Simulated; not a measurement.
# C$_{5}$H$_{14}$Si: what the fields show

Input file:

```
crystal:
  periodic: [false, false, false]
  atoms:
    - {symbol: Si, position_ang: [0.644623, 1.878812, 0.688921]}
    - {symbol: H, position_ang: [0.659526, 1.916432, 2.198732]}
    - {symbol: H, position_ang: [2.082748, 1.868025, 0.227847]}
    - {symbol: C, position_ang: [-0.229012, 3.418330, 0.020196]}
    - {symbol: H, position_ang: [-1.282654, 3.456260, 0.364869]}
    - {symbol: H, position_ang: [-0.231486, 3.421834, -1.089027]}
    - {symbol: H, position_ang: [0.275130, 4.344536, 0.362804]}
    - {symbol: C, position_ang: [-0.213729, 0.288654, 0.107969]}
    - {symbol: C, position_ang: [0.426918, -1.009533, 0.624999]}
    - {symbol: C, position_ang: [-0.295575, -2.297985, 0.198348]}
    - {symbol: C, position_ang: [-0.281166, -2.565528, -1.308059]}
    - {symbol: H, position_ang: [-1.280247, 0.341635, 0.425420]}
    - {symbol: H, position_ang: [-0.230220, 0.306512, -1.004492]}
    - {symbol: H, position_ang: [1.487006, -1.059898, 0.286673]}
    - {symbol: H, position_ang: [0.471166, -0.977412, 1.735847]}
    - {symbol: H, position_ang: [0.171918, -3.157567, 0.726548]}
    - {symbol: H, position_ang: [-1.347787, -2.258542, 0.560270]}
    - {symbol: H, position_ang: [-0.782034, -3.523519, -1.554808]}
    - {symbol: H, position_ang: [-0.802982, -1.768344, -1.876652]}
    - {symbol: H, position_ang: [0.757858, -2.622713, -1.696406]}
basis:
  gaussian: {orbitals: def2-TZVP, initial_orbitals: start.molden}
hamiltonian: {xc: pbe0, dispersion: d4}
scf: {omitted_lower_state_checks: [starts]}
output: {orbitals: {seedname: orbitals}}
```

Run with:

```sh
dft run in.yaml --threads 4 --pin off --events-out ev --progress --plain --max-ram 4787MiB
```

Geometry: PBE-D4/def2-SVP.

These are results of RKS PBE0-D4/def2-TZVP, not measurements.

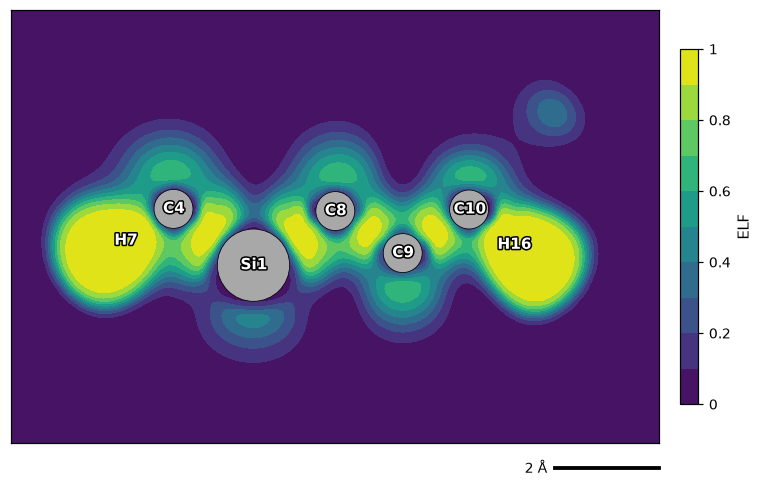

Figure 1. ELF on the plane of atoms Si1, C8 and C9. Grey discs cover the atomic cores.

Q: Read the bonding off the picture.

A:
- The plane passes through Si, C and H nuclei.
- C–C (1.54 Å): the ELF peaks at about 0.95 between the atoms (a covalent bond).
- C–Si (1.89 Å): the ELF peaks at about 0.95 between the atoms; localised, covalent bonding.
- C–H (1.11 Å): the ELF climbs to about 1 towards the hydrogen, as it does in any bond to H; an ordinary covalent bond to hydrogen.

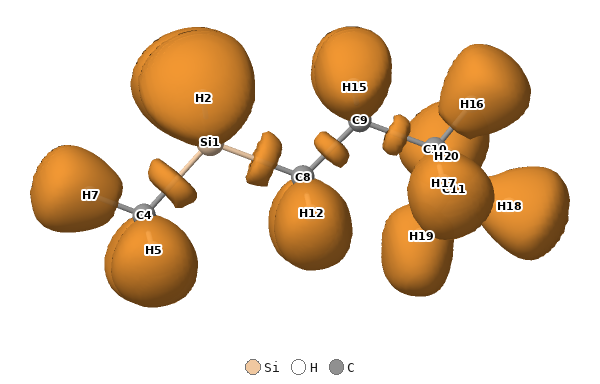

Figure 2. Isosurface of the electron localisation function at 0.85 (orange), seen at an oblique angle. Core shells and regions of very low density are left out.

Q: Identify the bonds, lone pairs and shells in this picture.

A: The ELF exceeds this value in three regions between bonded C–C atoms (shared pairs), two regions between bonded C–Si atoms (shared pairs) and 14 regions around hydrogen nuclei. Profiles from the grid: C–C (1.53 Å): the ELF peaks at about 0.95 between the atoms; a shared electron pair.

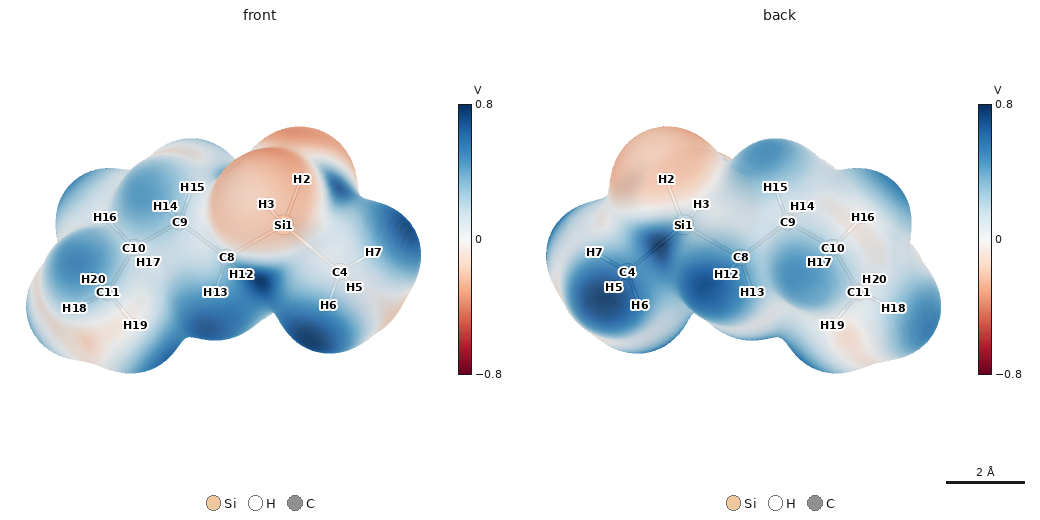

Figure 3. The electrostatic potential painted on the density surface at 0.002 e/bohr³, seen from the front and from behind; the colour scale runs from red (negative) to blue (positive).

Q: Which sites attract a positive test charge, and which a negative one?

A: A positive charge is drawn to the negative regions and a negative charge to the positive ones. The most negative region (about −0.3 V, or −7 kcal/mol for a unit charge) lies over H2 and H3, the most positive (about +0.8 V, or +18 kcal/mol for a unit charge) over Si1, H5, H6 and H7.

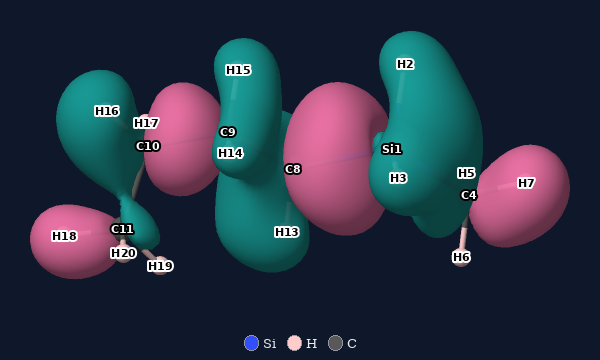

Figure 4. The HOMO at ±0.06 Å⁻³ᐟ² (teal and pink are the two phases), seen at a tilt.

Q: Where does this orbital lie, and at what energy?

A: It lies mainly on C8 (about 30 %), Si1 (about 20 %), C10 (about 10 %), C9 (about 10 %) and C4 (about 5 %). Its energy is −8.12 eV.

Time and hardware: the PBE0-D4/def2-TZVP single point behind this (20 atoms in its input) took 9 s of wall time on 4 threads of Intel Xeon at 2.5 GHz. The host was shared with other jobs. The program was a development build.
